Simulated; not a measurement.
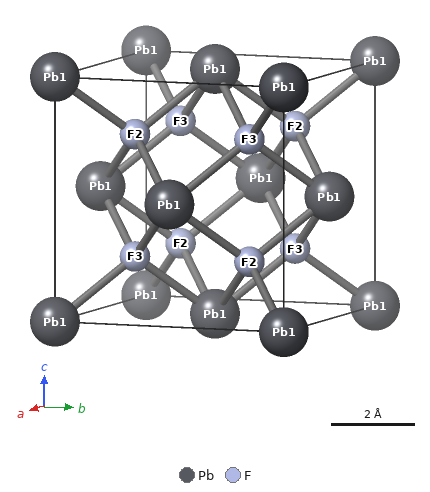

*The input geometry (ball-and-stick view of the cell 4 times as large as that of the calculation, set on its symmetry axes, seen slightly off an axis; atoms are numbered from 1 in the order of the input). An atom can appear more than once, as a periodic image.*

## PbF2: single-point calculation

PbF2 (Fm-3m, 3 atoms in the cell), computed with DFT r2SCAN, scalar-relativistic, plane waves, PAW, no spin polarisation.

It belongs to a series of runs on one base structure; here: bands on a fine mesh, Fermi surface. Figures and captions count atoms from 1; the log counts them from 0 in places.

Log:
```
Engine: dft, x86_64-unknown-linux-gnu
Pseudopotentials: kind: paw
Pseudopotential: Pb, paw, valence charge 14, recommended cutoff 500 eV (meta_gga), Pb.paw
Pseudopotential: F, paw, valence charge 7, recommended cutoff 500 eV (meta_gga), F.paw
Functional definition: r2SCAN
  parameter k0 = 0.174
  parameter k1 = 0.065
  parameter a1 = 4.9479
  exchange = r2scan_x(k0 = k0, k1 = k1, a1 = a1)
  correlation = r2scan_c
Crystal: 3 atoms, lattice volume = 52.388 Å³
Basis set: ecut = 500 eV, 1363 PW (Γ), exchange–correlation on 128×128×128 points (64 copies of the dense FFT grid, shifted against one another)
Bands: 18, of which v1, the nominal top of the filled ones, is band 14 counted from 1 (13 counted from 0)
Symmetry: 48 space group operations
Space group: Fm-3m (ITA 225), of the structure as read, at distance tolerance 3.7e-5 Å
k-points: 47 of 1000
Non-local potential: Pb, projectors of the file, l = 0: 2, l = 1: 2, l = 2: 2, l = 3: 2
Non-local potential: F, projectors of the file, l = 0: 2, l = 1: 2, l = 2: 1
PAW form: soft (Blöchl's): semilocal exchange-correlation on the pseudo side does not see the compensation charge
PAW frozen core: Pb, regenerated for the run's functional (the file was generated under x = pbe(κ = 0.804, μ = 0.2195149727645171), c = pbe(β = 0.06672455060314922))
PAW frozen core: F, regenerated for the run's functional (the file was generated under x = pbe(κ = 0.804, μ = 0.2195149727645171), c = pbe(β = 0.06672455060314922))
PAW one-centre angular grid: Pb, 590 points (default); XC on 160 Gauss nodes
PAW one-centre angular grid: F, 302 points (default); XC on 160 Gauss nodes
Initial density: superposition of atomic densities (neutral atoms: chi_scale 0, normalization atom), corrected by the library's trained network
Initial wavefunctions: pseudopotential atomic-orbital guess
Functional: x = r2scan, c = r2scan; τ floored in thin density (d = 2e-4 eV/Å³)
SCF iter   1: F=—  HF=-13542.208608 eV  |F-HF|=—  |Δ(HF+E_count)|=         —  Δρ=9.37e-3  dr2=4.19e-2  dr2_τ=5.58e-2  ethr=1.77e-3  ⟨swp⟩=5.8  Hψ=4248  notcnv=0
preconditioner: auto → none  [insulator: Δε(μ)=5.054 eV  Ē_g=18.141 eV  σ=0.050 eV  W_gap=1.00  n_scr=14 (ndim 8)  ℏωp=27.1 eV  f_vac=0.130  D(μ)=0.00/eV (n_scr^D=0)  ε∞_Penn≈3.2]
SCF iter   2: F=—  HF=-13542.238340 eV  |F-HF|=—  |Δ(HF+E_count)|=   2.97e-2  Δρ=5.64e-3  dr2=5.76e-3  dr2_τ=1.48e-3  ethr=1.50e-4  ⟨swp⟩=2.0  Hψ=2068  notcnv=0
SCF iter   3: F=—  HF=-13542.237147 eV  |F-HF|=—  |Δ(HF+E_count)|=   1.19e-3  Δρ=1.52e-3  dr2=8.91e-4  dr2_τ=1.02e-4  ethr=2.06e-5  ⟨swp⟩=2.0  Hψ=1653  notcnv=0
SCF iter   4: F=—  HF=-13542.236957 eV  |F-HF|=—  |Δ(HF+E_count)|=   1.90e-4  Δρ=5.56e-4  dr2=5.58e-5  dr2_τ=1.24e-5  ethr=3.18e-6  ⟨swp⟩=2.2  Hψ=1016  notcnv=0
SCF iter   5: F=—  HF=-13542.236950 eV  |F-HF|=—  |Δ(HF+E_count)|=   6.76e-6  Δρ=9.10e-5  dr2=1.33e-6  dr2_τ=3.11e-7  ethr=1.99e-7  ⟨swp⟩=2.0  Hψ=1083  notcnv=0
SCF iter   6: F=—  HF=-13542.236954 eV  |F-HF|=—  |Δ(HF+E_count)|=   3.45e-6  Δρ=1.87e-5  dr2=1.70e-7  dr2_τ=7.98e-9  ethr=4.77e-9  ⟨swp⟩=2.0  Hψ=1410  notcnv=0
SCF iter   7: F=—  HF=-13542.236954 eV  |F-HF|=—  |Δ(HF+E_count)|=   1.39e-8  Δρ=2.83e-6  dr2=3.75e-9  dr2_τ=1.62e-10  ethr=6.08e-10  ⟨swp⟩=2.5  Hψ=1302  notcnv=0
SCF iter   8: F=-13542.236954 eV  HF=-13542.236954 eV  |F-HF|=1.82e-12  |Δ(HF+E_count)|=  5.07e-10  Δρ=1.05e-7  dr2=2.88e-12  dr2_τ=4.61e-13  ethr=1.00e-12  ⟨swp⟩=5.1  Hψ=4467  notcnv=0
SCF 1 converged in 8 iterations: F = -13542.236954 eV  dr2 = 2.88e-12
  greatest PAW one-centre occupation: 0.983 electrons in one spin orbital (limit 2), on the Pb atom at site 0 (counted from 0), in its partial waves of l = 2
NSCF: frozen V_eff on 195 k-points
SCF converged after 8 iterations
Free energy (F): -13542.236954 eV
Harris-Foulkes:  -13542.236954 eV  (|F-HF|=1.82e-12)
Internal energy: -13542.236954 eV  (E = F + TS)
E sigma→0 (E₀):  -13542.236954 eV
Fermi energy:    7.012990 eV
--- Per-component energies (eV) ---
  E_band       = -147.266946
  E_kinetic    = 700.922892
  E_local      = -2266.585926  (includes V_loc(G=0)·N_el)
  E_nonlocal   = 496.460760
  E_hartree    = 873.044454
  E_xc         = -368.470582
  E_vxc        = -379.141188  (∫ρ·V_xc dr)
  E_paw        = -10834.089956  (= ΣΔE_a)
  E_vpaw       = -472.536437  (= ΣTr[D̂ρ^β])
  E_aug_tail   = 0.001934  (compensation charges beyond the density's cutoff)
  E_vtau       = 27.522173  (kinetic-family band-sum trace: ∫τ·v_τ [+ j·A + Jᵃ·Aᵃ] dr)
  E_ewald      = -2144.423249
  E_core_change = 0.902719  (= ΣΔE_core)
  E_smearing   = -0.000000  (= −TS)
  E_closure    = 0.000000  (closes the sum)
  Σ components = -13542.236954   (vs F -13542.236954, Δ=0.00e0)
--- Forces (eV/Å), atoms counted from 1 ---
  atom   1  Pb    -0.00000000     0.00000000     0.00000000
  atom   2  F     -0.00000000    -0.00000000    -0.00000000
  atom   3  F      0.00000000     0.00000000    -0.00000000
  max |Σ_I F_I| component: 9.25e-18 eV/Å
--- Stress (GPa, compression-positive) ---
       -0.706031       0.000000      -0.000000
        0.000000      -0.706031       0.000000
        0.000000      -0.000000      -0.706031
  P = ⅓ Tr σ = -0.7060 GPa (-7.060 kbar)
--- Band table (eV; the first three rows and the last of 47) ---
  k-point 0: bands = ["-17.7947", "-17.2198", "-10.3499", "-10.3499", "-10.3499", "-10.3095", "-10.3095", "0.0332", "1.9312", "1.9312", "1.9312", "2.4374", "2.4374", "2.4374", "11.8506", "11.8506", "11.8506", "15.2297"]
  k-point 1: bands = ["-17.7769", "-17.2358", "-10.3460", "-10.3460", "-10.3306", "-10.3095", "-10.3095", "-0.1694", "1.8481", "1.9140", "1.9140", "2.4203", "2.4203", "2.7417", "11.4162", "11.9353", "11.9353", "15.9088"]
  k-point 2: bands = ["-17.7276", "-17.2798", "-10.3391", "-10.3391", "-10.3061", "-10.3061", "-10.2808", "-0.5855", "1.7189", "1.8697", "1.8697", "2.3756", "2.3756", "3.3334", "10.7244", "12.1599", "12.1599", "17.1290"]
  k-point 46: bands = ["-17.5030", "-17.4697", "-10.3313", "-10.2986", "-10.2660", "-10.2234", "-10.1834", "-1.8200", "0.7450", "1.4773", "2.0629", "2.7864", "2.9037", "4.5387", "10.6174", "11.6396", "12.4406", "14.8823"]
--- Fermi surface from the table of eigenstates not read: on its mesh, or on one of the eight of every second point, the electrons fill whole bands (an insulator's do; a metal wants a denser output.eigenstates.nscf_kmesh) ---
```

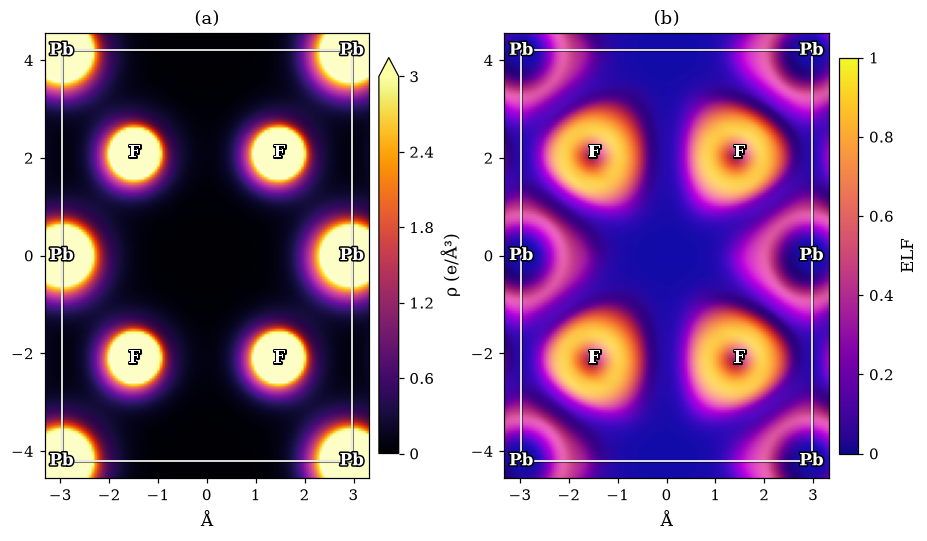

*(a) valence electron density; (b) electron localisation function on the (011) plane of the conventional cell.*

The section cuts through Pb and F sites. Pb–F (2.57 Å): ρ at the midpoint is about 0.24 e/Å³; the ELF is about 0.10 at the midpoint, which marks a largely ionic contact. Away from the nuclei the density in this plane falls to 0.004 e/Å³ at its lowest. The fields are those of the smooth PAW valence density.

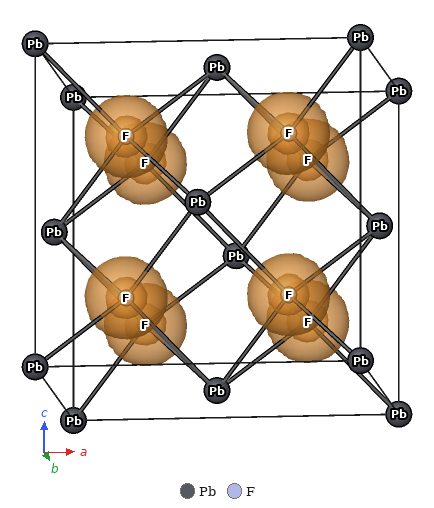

*Isosurface of the ELF at 0.75 (orange), seen at an oblique angle. Core shells and regions of very low density are left out. Sticks mark near contacts. The outline is the cell set on symmetry axes.*

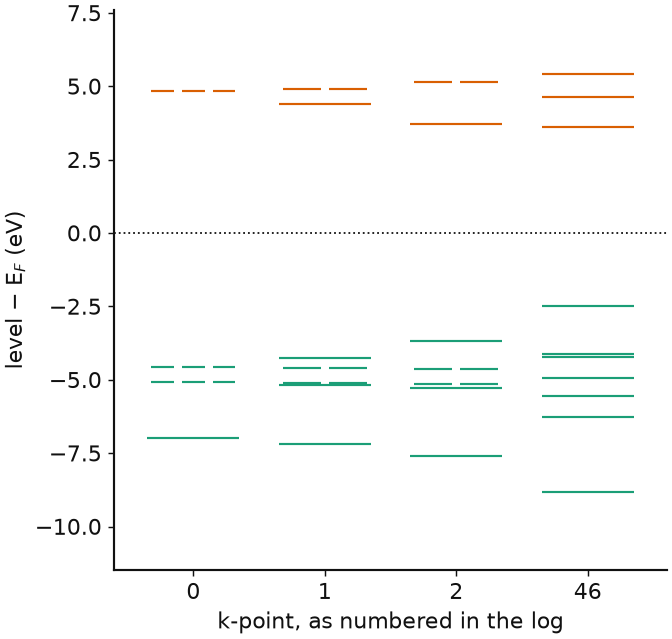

*Kohn–Sham levels near the Fermi level (dotted) at the few k-points that the log prints; levels within 0.02 eV of each other stand side by side.*

Among these points the highest filled and lowest empty levels are 6.08 eV apart; the gap on the full mesh, 4.95 eV, has an edge at a point that isn't printed.

The run was set up as follows.

Input file:
```yaml
crystal:
  lattice:
    - [0.0, 2.9698479669, 2.9698479669]
    - [2.9698479669, 0.0, 2.9698479669]
    - [2.9698479669, 2.9698479669, 0.0]
  atoms:
    - { symbol: Pb, position: [0.0, 0.0, 0.0] }
    - { symbol: F, position: [0.25, 0.25, 0.25] }
    - { symbol: F, position: [0.75, 0.75, 0.75] }
basis:
  ecutwfc: 500
  ecutrho_ratio: 4
kpoints:
  mp_grid: { grid: [10, 10, 10] }
hamiltonian:
  xc: r2scan
scf:
  occupations: { method: gaussian, width: 0.05 }
output:
  forces: true
  stress: true
  eigenvalues: true
  eigenstates:
    nscf_kmesh: { grid: [18, 18, 18] }
    de_dk: true
    e_range: [-2.5, 7.446634899629]
  write_density: true
  write_potential: true
  elf: true
  volumetric_format: npy
```

Run as:
```bash
dft run input.yaml --threads 4 --pin off --max-ram 9216MiB --backend cpu --events-out ev --progress --plain --runs-dir out
```

Key numbers:

- outcome: converged
- space group (tolerance 0.01 Å): Fm-3m (225)
- electrons treated: 28
- free energy: −13542.2370 eV
- Fermi energy: 7.013 eV
- gap on the k-point mesh: 4.95 eV
- pressure: −0.71 GPa
- largest force (length of the vector): under 0.001 eV/Å
- hardware: 4 threads of Intel Xeon (Sapphire Rapids), 32 GiB of memory available, shared host
- wall time: 3.7 s (CPU time 13 s)
- peak memory: 0.55 GiB

Spin–orbit coupling is left out, which matters for Pb.
